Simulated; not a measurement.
# Hf2C3: one candidate structure, part 2 of 4

Aim: relax Hf2C3 from this start, tetradymite type (R-3m, No. 166), and see where it ends.

DFT PBE, scalar-relativistic, plane waves, PAW. The steps go on from the part before.

### 3 Coarse relaxation

input.yaml

```yaml
crystal:
  lattice:
    - [1.5748262181, 0.9092263409, 7.3001183602]
    - [-1.5748262181, 0.9092263409, 7.3001183602]
    - [0.0, -1.8184526818, 7.3001183602]
  atoms:
    - { symbol: Hf, position: [0.4, 0.4, 0.4] }
    - { symbol: Hf, position: [0.6, 0.6, 0.6] }
    - { symbol: C, position: [0.0, 0.0, 0.0] }
    - { symbol: C, position: [0.2095, 0.2095, 0.2095] }
    - { symbol: C, position: [0.7905, 0.7905, 0.7905] }
basis:
  ecutwfc: 420
kpoints:
  mp_grid: { grid: [6, 6, 6] }
hamiltonian:
  xc: pbe
scf:
  occupations: { method: gaussian, width: 0.1 }
  lower_state_search: "off"
output:
  forces: true
  stress: true
  eigenvalues: true
relax:
  adjacent_minimum: "off"
  f_tol: 0.04
  max_steps: 70
  cell: { stress_tol: 0.4 }
```

The run is started by

```console
$ dft run input.yaml --threads 1 --pin off --max-ram 2560MiB --backend cpu --events-out ev --progress --plain --runs-dir out
```

Standard output:

```text
Warning: RAYON_NUM_THREADS=1 ignored (pool sized by the plan → 1); use --threads N
basis.fft_grid_basis auto: the FFT boxes are laid along the combinations [[1, 0, -1], [0, 1, -1], [0, 0, 1]] of the cell's own vectors, 3.150, 3.150 and 7.523 Å long. The dense box has 24×24×54 points. Along the cell's own vectors, as sized, it would have 54×54×54, 5.06 times as many. Of the 12 symmetry operations that the crystal satisfies within crystal.symmetry.tolerance (time reversal apart; of a slab, those that keep its plane) the dense box along the cell's own vectors carries 12, and the one as laid loses 8 of those. basis.fft_grid_basis: typed keeps the cell's own vectors: state it where this run's energies or levels are differenced outside the engine with another run's, or held beside a run that keeps those vectors.
Engine: dft, aarch64-unknown-linux-gnu
Pseudopotentials: kind: paw
Pseudopotential: Hf, paw, valence charge 26, recommended cutoff 420 eV (normal), Hf.paw
Pseudopotential: C, paw, valence charge 4, recommended cutoff 420 eV (normal), C.paw
Functional definition: PBE
  parameter kappa = 0.804
  parameter beta = 0.06672455060314922
  exchange = pbe_x(kappa = kappa, mu = beta*pi^2/3)
  correlation = pbe_c(beta = beta)
Crystal: 5 atoms, lattice volume = 62.717 Å³
Basis set: ecut = 420 eV, 1219 PW (Γ), FFT grids on a1−a3, a2−a3, a3, exchange–correlation on 48×48×108 points (8 copies of the dense FFT grid, shifted against one another)
Bands: 39, of which v1, the nominal top of the filled ones, is band 32 counted from 1 (31 counted from 0)
Symmetry: 12 space group operations
Space group: R-3m (ITA 166), of the structure as read, at distance tolerance 4.0e-5 Å
k-points: 32 of 216
Non-local potential: Hf, projectors of the file, l = 0: 3, l = 1: 2, l = 2: 2, l = 3: 3
Non-local potential: C, projectors of the file, l = 0: 2, l = 1: 2, l = 2: 1
PAW form: soft (Blöchl's): semilocal exchange-correlation on the pseudo side does not see the compensation charge
PAW one-centre angular grid: Hf, 590 points (default); XC on 64 Gauss nodes
PAW one-centre angular grid: C, 110 points (default); XC on 64 Gauss nodes
Initial density: superposition of atomic densities (neutral atoms: chi_scale 0, normalization atom), corrected by the library's trained network
Initial wavefunctions: pseudopotential atomic-orbital guess
Functional: x = pbe(κ = 0.804, μ = 0.2195149727645171), c = pbe(β = 0.06672455060314922)
SCF iter   1: F=—  HF=-32191.027157 eV  |F-HF|=—  |Δ(HF+E_count)|=         —  Δρ=1.46e-2  dr2=7.17e-1  ethr=1.77e-3  ⟨swp⟩=5.2  Hψ=3987  notcnv=0
preconditioner: auto → Kerker (q_TF=auto, 2.738 Å⁻¹)  [metal: Δε(μ)=0.024 eV  Ē_g=15.748 eV  σ=0.100 eV  W_gap=0.13  n_scr=30 (ndim 8)  ℏωp=36.3 eV  f_vac=0.001  D(μ)=6.41/eV (n_scr^D=74)]
SCF iter   2: F=—  HF=-32190.986596 eV  |F-HF|=—  |Δ(HF+E_count)|=   4.06e-2  Δρ=7.81e-3  dr2=2.65e-1  ethr=1.12e-3  ⟨swp⟩=1.0  Hψ=1504  notcnv=0  defer=6
SCF iter   3: F=—  HF=-32190.963777 eV  |F-HF|=—  |Δ(HF+E_count)|=   2.28e-2  Δρ=2.06e-3  dr2=1.16e-2  ethr=4.14e-4  ⟨swp⟩=2.0  Hψ=1431  notcnv=0  defer=6
SCF iter   4: F=—  HF=-32190.960620 eV  |F-HF|=—  |Δ(HF+E_count)|=   3.16e-3  Δρ=1.52e-3  dr2=4.45e-3  ethr=1.82e-5  ⟨swp⟩=2.1  Hψ=2014  notcnv=0  defer=6
SCF iter   5: F=—  HF=-32190.959632 eV  |F-HF|=—  |Δ(HF+E_count)|=   9.88e-4  Δρ=5.49e-4  dr2=2.29e-4  ethr=6.95e-6  ⟨swp⟩=2.1  Hψ=1572  notcnv=0  defer=6
SCF iter   6: F=—  HF=-32190.959668 eV  |F-HF|=—  |Δ(HF+E_count)|=   3.55e-5  Δρ=1.43e-4  dr2=2.88e-5  ethr=3.58e-7  ⟨swp⟩=2.1  Hψ=1500  notcnv=0  defer=6
SCF iter   7: F=—  HF=-32190.959656 eV  |F-HF|=—  |Δ(HF+E_count)|=   1.19e-5  Δρ=3.33e-5  dr2=7.58e-7  ethr=4.50e-8  ⟨swp⟩=2.0  Hψ=1457  notcnv=0  defer=27
SCF iter   8: F=-32190.959656 eV  HF=-32190.959656 eV  |F-HF|=4.18e-9  |Δ(HF+E_count)|=   2.89e-7  Δρ=8.50e-6  dr2=4.38e-8  ethr=1.56e-10  ⟨swp⟩=9.8  Hψ=6064  notcnv=0
SCF 1 converged in 8 iterations: F = -32190.959656 eV  dr2 = 4.38e-8
relax step   1: F+E_penalty+E_count = -32190.95965645 eV  Δ(F+E_penalty+E_count) = +0.000e0 eV  max|allowed force component| = 5.531e-1 eV/Å  Δτ_max = 0.0000 Å  P = +6.815 GPa  Ω = 62.717 Å³  (8 SCF iters, dr2 threshold 1.00e-7 eV, accepted)
Crystal: 5 atoms, lattice volume = 64.041 Å³
Basis set: ecut = 420 eV, 1253 PW (Γ), FFT grids on a1−a3, a2−a3, a3, exchange–correlation on 48×48×108 points (8 copies of the dense FFT grid, shifted against one another)
Initial density: handed on by an earlier stage of this run
Initial wavefunctions: those handed on with the density
iter 1 solved again at ethr=1.04e-4 eV; its pass at ethr=3.10e-3 eV (dr2=6.63e-2 eV) is discarded
SCF iter   1: F=—  HF=-32191.766038 eV  |F-HF|=—  |Δ(HF+E_count)|=         —  Δρ=9.82e-3  dr2=6.80e-2  ethr=1.04e-4  ⟨swp⟩=2.0  Hψ=7919  notcnv=0
preconditioner: auto → Kerker (q_TF=auto, 2.728 Å⁻¹)  [metal: Δε(μ)=0.003 eV  Ē_g=15.868 eV  σ=0.100 eV  W_gap=0.02  n_scr=30 (ndim 8)  ℏωp=35.9 eV  f_vac=0.000  D(μ)=4.55/eV (n_scr^D=42)]
SCF iter   2: F=—  HF=-32191.756685 eV  |F-HF|=—  |Δ(HF+E_count)|=   9.35e-3  Δρ=5.97e-3  dr2=2.83e-2  ethr=1.04e-4  ⟨swp⟩=1.3  Hψ=1266  notcnv=0
SCF iter   3: F=—  HF=-32191.752809 eV  |F-HF|=—  |Δ(HF+E_count)|=   3.88e-3  Δρ=1.65e-3  dr2=1.77e-3  ethr=4.42e-5  ⟨swp⟩=2.0  Hψ=1718  notcnv=0
SCF iter   4: F=—  HF=-32191.752655 eV  |F-HF|=—  |Δ(HF+E_count)|=   1.54e-4  Δρ=5.27e-4  dr2=2.92e-4  ethr=2.76e-6  ⟨swp⟩=2.0  Hψ=2081  notcnv=0
SCF iter   5: F=—  HF=-32191.752600 eV  |F-HF|=—  |Δ(HF+E_count)|=   5.46e-5  Δρ=5.08e-4  dr2=2.04e-4  ethr=4.56e-7  ⟨swp⟩=2.1  Hψ=2307  notcnv=0
SCF iter   6: F=—  HF=-32191.752542 eV  |F-HF|=—  |Δ(HF+E_count)|=   5.78e-5  Δρ=1.88e-4  dr2=2.55e-5  ethr=3.19e-7  ⟨swp⟩=2.0  Hψ=2003  notcnv=0
SCF iter   7: F=—  HF=-32191.752539 eV  |F-HF|=—  |Δ(HF+E_count)|=   3.63e-6  Δρ=6.24e-5  dr2=2.58e-6  ethr=3.98e-8  ⟨swp⟩=2.4  Hψ=2252  notcnv=0
SCF iter   8: F=—  HF=-32191.752538 eV  |F-HF|=—  |Δ(HF+E_count)|=   6.25e-7  Δρ=2.75e-5  dr2=5.71e-7  ethr=7.81e-10  ⟨swp⟩=7.3  Hψ=6791  notcnv=0
SCF iter   9: F=-32191.752538 eV  HF=-32191.752538 eV  |F-HF|=2.30e-8  |Δ(HF+E_count)|=   9.47e-8  Δρ=4.89e-6  dr2=2.60e-8  ethr=7.81e-10  ⟨swp⟩=4.2  Hψ=4519  notcnv=0
SCF 2 converged in 9 iterations: F = -32191.752538 eV  dr2 = 2.60e-8
relax step   2: F+E_penalty+E_count = -32191.75253803 eV  Δ(F+E_penalty+E_count) = -7.929e-1 eV  max|allowed force component| = 7.721e-1 eV/Å  Δτ_max = 0.0252 Å  P = -1.436 GPa  Ω = 64.041 Å³  energy of the carried Pulay correction = -2.348e-3 eV  (9 SCF iters, dr2 threshold 5.00e-7 eV, accepted)
Crystal: 5 atoms, lattice volume = 62.924 Å³
Basis set: ecut = 420 eV, 1241 PW (Γ), FFT grids on a1−a3, a2−a3, a3, exchange–correlation on 48×48×108 points (8 copies of the dense FFT grid, shifted against one another)
iter 1 solved again at ethr=1.11e-4 eV; its pass at ethr=3.10e-3 eV (dr2=7.13e-2 eV) is discarded
SCF iter   1: F=—  HF=-32192.428130 eV  |F-HF|=—  |Δ(HF+E_count)|=         —  Δρ=1.31e-2  dr2=7.17e-2  ethr=1.11e-4  ⟨swp⟩=1.9  Hψ=7926  notcnv=0
preconditioner: auto → Kerker (q_TF=auto, 2.736 Å⁻¹)  [metal: Δε(μ)=0.037 eV  Ē_g=15.962 eV  σ=0.100 eV  W_gap=0.20  n_scr=28 (ndim 8)  ℏωp=36.3 eV  f_vac=0.000  D(μ)=3.35/eV (n_scr^D=30)]
SCF iter   2: F=—  HF=-32192.420298 eV  |F-HF|=—  |Δ(HF+E_count)|=   7.83e-3  Δρ=7.71e-3  dr2=3.19e-2  ethr=1.11e-4  ⟨swp⟩=1.1  Hψ=1250  notcnv=0
SCF iter   3: F=—  HF=-32192.418205 eV  |F-HF|=—  |Δ(HF+E_count)|=   2.09e-3  Δρ=2.14e-3  dr2=4.96e-3  ethr=4.98e-5  ⟨swp⟩=2.1  Hψ=1951  notcnv=0
SCF iter   4: F=—  HF=-32192.417790 eV  |F-HF|=—  |Δ(HF+E_count)|=   4.16e-4  Δρ=1.19e-3  dr2=1.35e-3  ethr=7.75e-6  ⟨swp⟩=2.0  Hψ=1773  notcnv=0
SCF iter   5: F=—  HF=-32192.417619 eV  |F-HF|=—  |Δ(HF+E_count)|=   1.71e-4  Δρ=8.04e-4  dr2=4.48e-4  ethr=2.11e-6  ⟨swp⟩=2.7  Hψ=2304  notcnv=0
SCF iter   6: F=—  HF=-32192.417513 eV  |F-HF|=—  |Δ(HF+E_count)|=   1.06e-4  Δρ=3.76e-4  dr2=9.32e-5  ethr=7.00e-7  ⟨swp⟩=2.0  Hψ=2006  notcnv=0
SCF iter   7: F=—  HF=-32192.417480 eV  |F-HF|=—  |Δ(HF+E_count)|=   3.25e-5  Δρ=6.70e-5  dr2=3.64e-6  ethr=1.46e-7  ⟨swp⟩=2.0  Hψ=2038  notcnv=0
SCF iter   8: F=-32192.417480 eV  HF=-32192.417480 eV  |F-HF|=1.55e-7  |Δ(HF+E_count)|=   4.77e-8  Δρ=2.19e-5  dr2=2.78e-7  ethr=7.81e-10  ⟨swp⟩=6.4  Hψ=7553  notcnv=0
SCF 3 converged in 8 iterations: F = -32192.417480 eV  dr2 = 2.78e-7
relax step   3: F+E_penalty+E_count = -32192.41747989 eV  Δ(F+E_penalty+E_count) = -6.649e-1 eV  max|allowed force component| = 9.250e-1 eV/Å  Δτ_max = 0.0881 Å  P = -5.145 GPa  Ω = 62.924 Å³  energy of the carried Pulay correction = -3.694e-4 eV  (8 SCF iters, dr2 threshold 5.00e-7 eV, accepted)
[... from here on, the SCF cycles and remarks between the steps are left out ...]
relax step   4: F+E_penalty+E_count = -32192.84457406 eV  Δ(F+E_penalty+E_count) = -4.271e-1 eV  max|allowed force component| = 7.787e-1 eV/Å  Δτ_max = 0.1240 Å  P = -4.035 GPa  Ω = 60.241 Å³  energy of the carried Pulay correction = +4.526e-3 eV  (8 SCF iters, dr2 threshold 5.00e-7 eV, accepted)
relax step   5: F+E_penalty+E_count = -32193.05119792 eV  Δ(F+E_penalty+E_count) = -2.066e-1 eV  max|allowed force component| = 2.116e0 eV/Å  Δτ_max = 0.0923 Å  P = -0.298 GPa  Ω = 57.933 Å³  energy of the carried Pulay correction = +8.914e-3 eV  (7 SCF iters, dr2 threshold 5.00e-7 eV, accepted)
relax step   6: F+E_penalty+E_count = -32193.87913581 eV  Δ(F+E_penalty+E_count) = -8.279e-1 eV  max|allowed force component| = 3.869e0 eV/Å  Δτ_max = 0.1917 Å  P = +5.701 GPa  Ω = 54.523 Å³  energy of the carried Pulay correction = +1.571e-2 eV  (8 SCF iters, dr2 threshold 5.00e-7 eV, accepted)
relax step   7: F+E_penalty+E_count = -32194.67686786 eV  Δ(F+E_penalty+E_count) = -7.977e-1 eV  max|allowed force component| = 1.793e0 eV/Å  Δτ_max = 0.1902 Å  P = +4.378 GPa  Ω = 53.775 Å³  energy of the carried Pulay correction = +1.726e-2 eV  (8 SCF iters, dr2 threshold 5.00e-7 eV, accepted)
relax step   8: F+E_penalty+E_count = -32194.92039008 eV  Δ(F+E_penalty+E_count) = -2.435e-1 eV  max|allowed force component| = 6.721e-1 eV/Å  Δτ_max = 0.1502 Å  P = -9.173 GPa  Ω = 56.319 Å³  energy of the carried Pulay correction = +1.208e-2 eV  (8 SCF iters, dr2 threshold 5.00e-7 eV, accepted)
relax step   9: F+E_penalty+E_count = -32195.01263937 eV  Δ(F+E_penalty+E_count) = -9.225e-2 eV  max|allowed force component| = 3.581e-1 eV/Å  Δτ_max = 0.0479 Å  P = +0.266 GPa  Ω = 53.914 Å³  energy of the carried Pulay correction = +1.697e-2 eV  (9 SCF iters, dr2 threshold 5.00e-7 eV, accepted)
relax step  10: F+E_penalty+E_count = -32195.01686806 eV  Δ(F+E_penalty+E_count) = -4.229e-3 eV  max|allowed force component| = 1.731e-1 eV/Å  Δτ_max = 0.0231 Å  P = +0.872 GPa  Ω = 53.704 Å³  energy of the carried Pulay correction = +1.740e-2 eV  (7 SCF iters, dr2 threshold 5.00e-7 eV, accepted)
relax step  11: F+E_penalty+E_count = -32195.01825193 eV  Δ(F+E_penalty+E_count) = -1.384e-3 eV  max|allowed force component| = 1.985e-2 eV/Å  Δτ_max = 0.0076 Å  P = +0.006 GPa  Ω = 53.924 Å³  energy of the carried Pulay correction = +1.695e-2 eV  (5 SCF iters, dr2 threshold 5.00e-7 eV, accepted)
Basis set: ecut = 420 eV, 1081 PW (Γ), FFT grids on a1−a3, a2−a3, a3, exchange–correlation on 48×48×90 points (8 copies of the dense FFT grid, shifted against one another)
Initial wavefunctions: pseudopotential atomic-orbital guess (no wavefunctions were taken with the density)
iter 1 solved again at ethr=2.67e-8 eV; its pass at ethr=3.10e-3 eV (dr2=1.71e-5 eV) is discarded
SCF iter   1: F=—  HF=-32195.015217 eV  |F-HF|=—  |Δ(HF+E_count)|=         —  Δρ=3.12e-4  dr2=5.96e-6  ethr=2.67e-8  ⟨swp⟩=3.7  Hψ=7806  notcnv=0
preconditioner: auto → Resta (q_TF=auto, 2.807 Å⁻¹)  ε∞=6.2  [insulator: Δε(μ)=0.125 eV  Ē_g=17.248 eV  σ=0.100 eV  W_gap=0.62  n_scr=22 (ndim 8)  ℏωp=39.2 eV  f_vac=0.000  D(μ)=1.44/eV (n_scr^D=4)  ε∞_Penn≈6.2]
SCF iter   2: F=—  HF=-32195.015234 eV  |F-HF|=—  |Δ(HF+E_count)|=   1.63e-5  Δρ=1.85e-4  dr2=4.40e-6  ethr=9.31e-9  ⟨swp⟩=2.8  Hψ=2377  notcnv=0
SCF iter   3: F=—  HF=-32195.015238 eV  |F-HF|=—  |Δ(HF+E_count)|=   4.69e-6  Δρ=1.03e-4  dr2=8.60e-7  ethr=6.88e-9  ⟨swp⟩=2.1  Hψ=2097  notcnv=0
SCF iter   4: F=—  HF=-32195.015241 eV  |F-HF|=—  |Δ(HF+E_count)|=   2.41e-6  Δρ=4.16e-5  dr2=1.37e-7  ethr=1.34e-9  ⟨swp⟩=2.1  Hψ=2036  notcnv=0
SCF iter   5: F=—  HF=-32195.015241 eV  |F-HF|=—  |Δ(HF+E_count)|=   4.72e-7  Δρ=1.01e-5  dr2=8.17e-9  ethr=2.14e-10  ⟨swp⟩=2.1  Hψ=2196  notcnv=0
SCF iter   6: F=-32195.015241 eV  HF=-32195.015241 eV  |F-HF|=1.20e-10  |Δ(HF+E_count)|=   2.96e-8  Δρ=1.90e-6  dr2=1.29e-9  ethr=5.00e-12  ⟨swp⟩=5.9  Hψ=5236  notcnv=0
SCF 12 converged in 6 iterations: F = -32195.015241 eV  dr2 = 1.29e-9
relax step  12: F+E_penalty+E_count = -32195.01524132 eV  Δ(F+E_penalty+E_count) = +3.011e-3 eV  max|allowed force component| = 1.991e-2 eV/Å  Δτ_max = 0.0000 Å  P = -0.131 GPa  Ω = 53.924 Å³  stress off target by 3.39e-1 GPa  SCF on the basis re-selected at this cell (its energy is not comparable with the rows above)  (6 SCF iters)
basis re-selected at this cell: Δ(F+E_penalty+E_count) = +3.011e-3 eV, ΔP = -0.136 GPa vs the last step (what re-selecting the basis moved, of the pressure what is left beyond the Pulay correction that the steps carried, after the strain that the cell walked since its last selection, with what the two solves' SCF thresholds leave and, on support functions, any second-order correction that the steps lacked; it is no measure of the basis error at this ecutwfc). The dense FFT grid was sized anew with the basis: this SCF ran on 24×24×45 points, the steps before it on 24×24×54, so part of this shift can come from that change (see relax.cell in the input reference). This SCF's stress stands 3.39e-1 GPa from its target on what of the cell is left free (relax.cell.stress_tol is 4.00e-1 GPa) and its largest allowed force component is 1.99e-2 eV/Å (relax.f_tol is 4.00e-2 eV/Å): within both
SCF converged after 6 iterations
Free energy (F): -32195.015241 eV
Harris-Foulkes:  -32195.015241 eV  (|F-HF|=1.20e-10)
Internal energy: -32195.008023 eV  (E = F + TS)
E sigma→0 (E₀):  -32195.011632 eV
Entropy (-TS):   -0.007219 eV (-1.444 meV/atom)
Fermi energy:    21.205492 eV
--- Per-component energies (eV) ---
  E_band       = 288.118377
  E_kinetic    = 1108.790567
  E_local      = -10011.502532  (includes V_loc(G=0)·N_el)
  E_nonlocal   = -2407.006654
  E_hartree    = 4740.985694
  E_xc         = -745.896949
  E_vxc        = -713.719013  (∫ρ·V_xc dr)
  E_paw        = -14150.461481  (= ΣΔE_a)
  E_vpaw       = 2829.583142  (= ΣTr[D̂ρ^β])
  E_aug_tail   = 0.000015  (compensation charges beyond the density's cutoff)
  E_ewald      = -10729.916684
  E_smearing   = -0.007219  (= −TS)
  E_closure    = -0.000000  (closes the sum)
  Σ components = -32195.015241   (vs F -32195.015241, Δ=0.00e0)
--- Forces (eV/Å), atoms counted from 1 ---
  atom   1  Hf     0.00000000     0.00000000     0.00833349
  atom   2  Hf    -0.00000000    -0.00000000    -0.00833349
  atom   3  C     -0.00000000     0.00000000    -0.00000000
  atom   4  C     -0.00000000     0.00000000    -0.01991071
  atom   5  C      0.00000000     0.00000000     0.01991071
  max |Σ_I F_I| component: 3.47e-18 eV/Å
--- Stress (GPa, compression-positive) ---
       -0.026219       0.000000       0.000000
        0.000000      -0.026219      -0.000000
        0.000000      -0.000000      -0.339322
  P = ⅓ Tr σ = -0.1306 GPa (-1.306 kbar)
--- Band table (eV; the first three rows and the last of 32) ---
  k-point 0: bands = ["-40.7127", "-40.6842", "-9.8626", "-9.2603", "-9.1911", "-9.1911", "-9.1836", "-9.1836", "4.8210", "9.2266", "9.3178", "9.3518", "9.3543", "9.3551", "9.3551", "9.3563", "9.3563", "9.3985", "9.3985", "9.4039", "9.4039", "9.4192", "9.4204", "10.5561", "12.8745", "16.1243", "16.1243", "18.4704", "18.6770", "18.6770", "19.6671", "19.9092", "21.3012", "21.3012", "22.9631", "23.4785", "23.4785", "24.6710", "24.6710"]
  k-point 1: bands = ["-40.7030", "-40.6772", "-9.8041", "-9.3783", "-9.3249", "-9.2382", "-9.2346", "-9.2084", "5.2728", "9.2495", "9.3258", "9.3478", "9.3488", "9.3553", "9.3613", "9.3703", "9.3710", "9.3844", "9.3959", "9.3992", "9.4017", "9.4052", "9.4088", "10.5915", "13.5983", "13.8514", "15.5651", "17.9027", "18.6210", "19.0670", "19.6175", "20.6509", "21.2892", "21.8826", "22.9129", "23.4090", "23.5066", "24.7673", "25.4555"]
  k-point 2: bands = ["-40.6829", "-40.6636", "-9.7179", "-9.6878", "-9.5608", "-9.3097", "-9.2686", "-9.2452", "6.3929", "9.2752", "9.2818", "9.3616", "9.3654", "9.3669", "9.3708", "9.3712", "9.3770", "9.3799", "9.3882", "9.3948", "9.3978", "9.4011", "9.4028", "10.4068", "11.5615", "14.8038", "15.2012", "16.9550", "17.6119", "18.5239", "19.0504", "19.8638", "22.9760", "23.4357", "23.6868", "24.5308", "25.5013", "26.2332", "26.5436"]
  k-point 31: bands = ["-40.7036", "-40.6934", "-9.6010", "-9.5407", "-9.2138", "-9.2138", "-9.1607", "-9.1607", "5.0543", "9.1508", "9.3227", "9.3363", "9.3363", "9.3474", "9.3675", "9.3722", "9.3722", "9.3912", "9.3912", "9.4159", "9.4159", "9.4194", "9.4202", "9.6067", "15.1997", "15.9882", "15.9882", "16.1217", "18.7219", "19.6163", "19.6163", "20.4589", "20.4589", "22.1343", "22.1343", "22.5505", "23.1103", "24.3753", "25.4474"]
--- Relaxed structure (11 steps of the walk, 11 accepted, 1 SCFs on fresh bases) ---
  F+E_penalty+E_count = -32195.01524132 eV   max|allowed force component| = 1.991e-2 eV/Å   (the final SCF, on the basis selected at the relaxed cell)
  cell:  # Å, volume = 53.9244 Å³
    - [1.616848110390697, 0.9334876917728063, 5.954654116505597]
    - [-1.616848110390697, 0.9334876917728063, 5.954654116505597]
    - [9.136253356781339e-34, -1.8669753835456127, 5.954654116505597]
  atoms:
    - { symbol: Hf, position: [0.4092801196783469, 0.4092801196783469, 0.4092801196783469] }
    - { symbol: Hf, position: [0.5907198803216531, 0.5907198803216531, 0.5907198803216531] }
    - { symbol: C, position: [1.2990412667427953e-18, 1.299041266742795e-18, 1.2990412667427955e-18] }
    - { symbol: C, position: [0.170464883155503, 0.170464883155503, 0.17046488315550304] }
    - { symbol: C, position: [0.8295351168444969, 0.8295351168444969, 0.8295351168444969] }
```

Wall time 54 s (1 thread of Arm Neoverse V2, shared host); peak memory 0.38 GiB.

Step by step:

```csv
step,energy from step 1 (eV/cell),largest force component (eV/Å),pressure (GPa),volume (Å³)
1,0.0000,0.5531,6.82,62.72
2,-0.7929,0.7721,-1.44,64.04
3,-1.4578,0.9250,-5.15,62.92
4,-1.8849,0.7787,-4.03,60.24
5,-2.0915,2.1162,-0.30,57.93
6,-2.9195,3.8689,5.70,54.52
7,-3.7172,1.7927,4.38,53.77
8,-3.9607,0.6721,-9.17,56.32
9,-4.0530,0.3581,0.27,53.91
10,-4.0572,0.1731,0.87,53.70
11,-4.0586,0.0198,0.01,53.92
12,-4.0556,0.0199,-0.13,53.92
```

Step 1 is the start. Step 12 repeats the geometry before it on a plane-wave basis chosen anew for that cell, so its energy need not be comparable with the rows above.

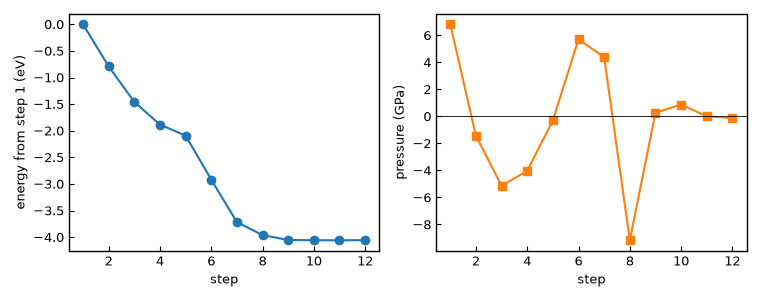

Energy and pressure along the relaxation.

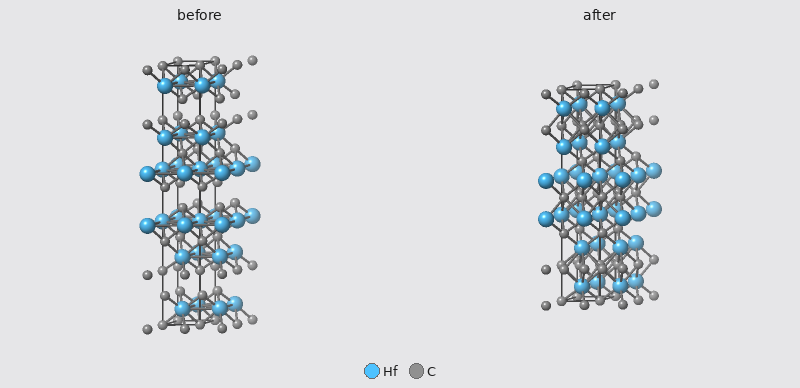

Before and after, at one scale.

Lengths and angles in the start's conventional setting:

|  | before | after | change |
| --- | --- | --- | --- |
| a (Å) | 3.150 | 3.234 | +2.7 % |
| b (Å) | 3.150 | 3.234 | +2.7 % |
| c (Å) | 21.900 | 17.864 | -18.4 % |
| volume (Å³/atom) | 12.54 | 10.78 | -14.0 % |
| shortest distance (Å) | 2.208 | 1.872 | -15.2 % |
| space group (0.01 Å) | R-3m | R-3m | same |

The run keeps the 12 symmetry operations of the start, so it could not have lowered the symmetry.

(Continued in part 3 of 4.)
